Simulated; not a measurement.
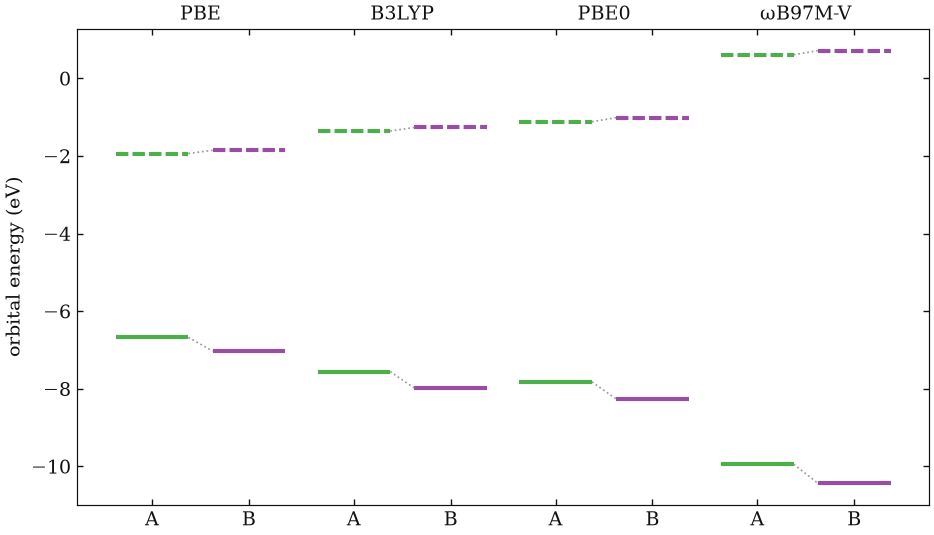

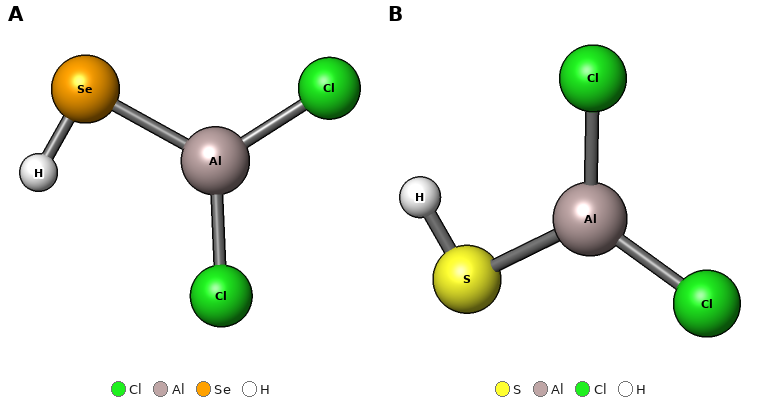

One change: A, AlHSeCl₂ (SMILES [Cl][Al]([Cl])[SeH]), becomes B, AlHSCl₂ (SMILES [SH][Al]([Cl])[Cl]). SeH on Al is replaced by SH. HOMO (solid) and LUMO (dashed) computed in def2-TZVPP at PBE0-D4/def2-TZVP geometries, both minima by their frequencies, gas phase. Empty levels above zero depend strongly on the basis.

> What does the change do to HOMO and LUMO?

PBE: the HOMO falls by 0.35 eV, the LUMO rises by 0.08 eV, and the separation goes from 4.74 to 5.18 eV. B3LYP: the HOMO falls by 0.42 eV, the LUMO rises by 0.09 eV, and the separation goes from 6.20 to 6.72 eV. PBE0: the HOMO falls by 0.44 eV, the LUMO rises by 0.10 eV, and the separation goes from 6.71 to 7.25 eV. ωB97M-V: the HOMO falls by 0.49 eV, the LUMO rises by 0.11 eV, and the separation goes from 10.55 to 11.15 eV.

> Do the functionals agree on the effect?

They agree on the direction for both levels; the HOMO shift lies between −0.49 and −0.35 eV and the LUMO shift between 0.08 and 0.11 eV, while the separations themselves differ by up to 6.0 eV between functionals.
